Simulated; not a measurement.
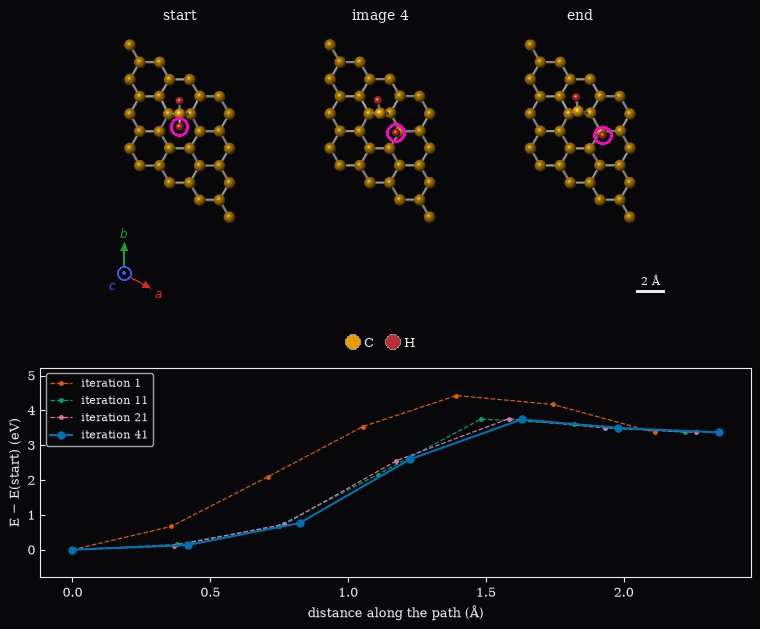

A nudged-elastic-band calculation for CH2 on graphene monolayer (35 atoms in the cell). Images are numbered from 0 (start) to 6 (end). The plot follows the band through its iterations. Style: ball-and-stick. Shown: the simulation cell, with the vacuum cut short (origin moved), along the c axis. The moving atom is ringed, with any periodic copies. Bonds to atoms that aren't drawn are left out.

Computed with DFT PBE, scalar-relativistic, plane waves, PAW. Set-up: plane-wave cutoff 420 eV; k-point mesh 2 × 2 × 1; Fermi-Dirac smearing 0.02 eV; 5 movable images; climbing image; force threshold 0.05 eV/Å; iteration limit 41; optimiser FIRE; starting path by image-dependent pair potential.

Question: How did the profile develop, and is the result final?

Answer: The result isn't final. The band hadn't converged when the run stopped after 41 iterations. The barrier read from it is provisional, though the highest image hardly moved in the last two iterations. The first iteration put the highest image at 4.43 eV. The energy climbs by 3.74 eV to image 4 and then falls by 0.37 eV, so the end point sits at +3.37 eV.

The run took 45 min on 2 threads of Arm Neoverse V1, on a shared host, peak memory 2.7 GiB.
